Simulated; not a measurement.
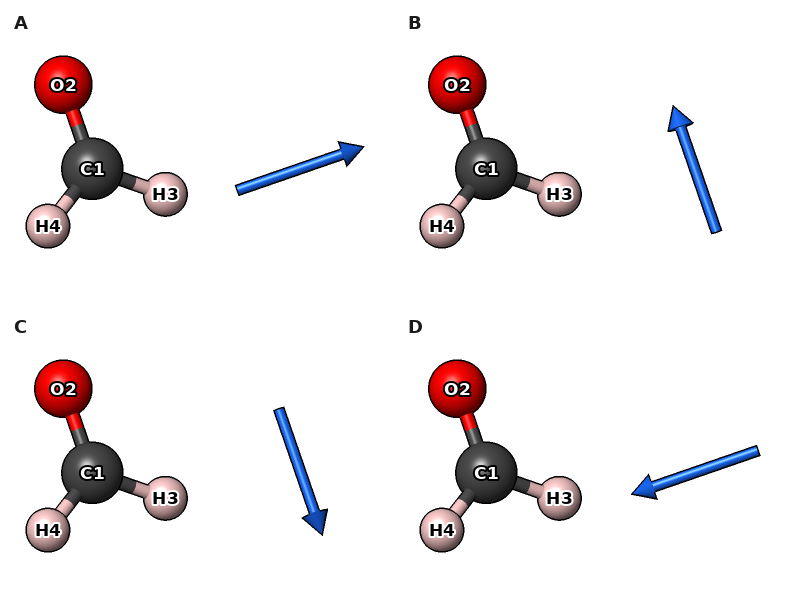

The same molecule four times, each with an arrow. Computed geometry: PBE0-D4/def2-TZVP optimisation. No frequency run is at hand to confirm it as a minimum. Properties computed with RKS PBE0-D4/def2-TZVP.

Which arrow points along the dipole moment, from the negative to the positive end?

Answer. C. The dipole moment is 2.31 D; it points from the side of O2 to the side of H3, H4 (the outermost atoms at the two ends).

Run time: the PBE0-D4/def2-TZVP relaxation behind this (4 atoms in its input) took 23 s (wall time) on one NVIDIA H100 GPU, with 4 threads (processor not recorded). The GPU was shared, and the program was a development build.
